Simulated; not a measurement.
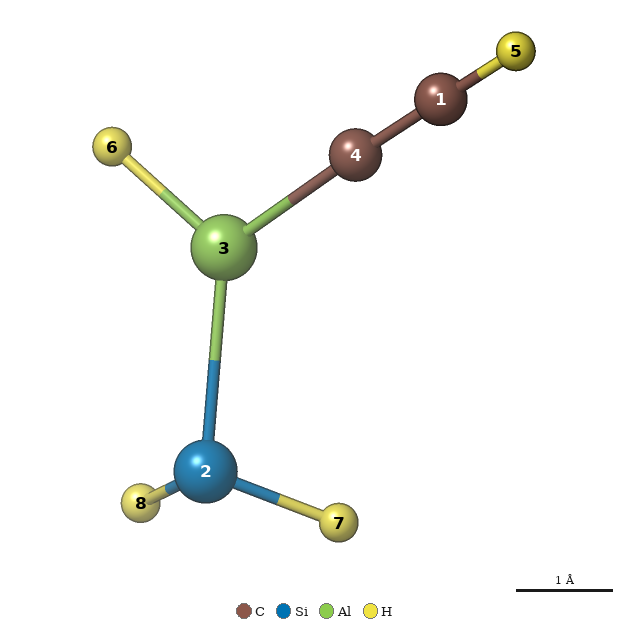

Orthographic view. Atoms fade into the background with distance from the viewer. Charge −1, singlet. Computed geometry: PBE0-D4/def2-TZVPD optimisation. No frequency run is at hand to confirm it as a minimum.

Give the geometry as a Z-matrix, atoms in numerical order, with these reference atoms: 2 to 1; 3 to 2, 1; 4 to 1, 2, 3; 5 to 1, 2, 3; 6 to 3, 4, 2; 7 to 2, 3, 6; 8 to 2, 7, 3.

```
C  
Si   1   4.888
Al   2   2.361   1    33.1
C    1   1.216   2    24.4   3     4.4
H    1   1.066   2   155.1   3  -175.9
H    3   1.620   4   107.0   2   160.9
H    2   1.517   3   106.1   6   155.6
H    2   1.519   7   101.7   3   109.1
```

Timing: the PBE0-D4/def2-TZVPD run behind this (8 atoms in its input) needed 39 s of wall time on 2 threads of Arm Neoverse V1. The host was shared with other jobs. The program was a development build.
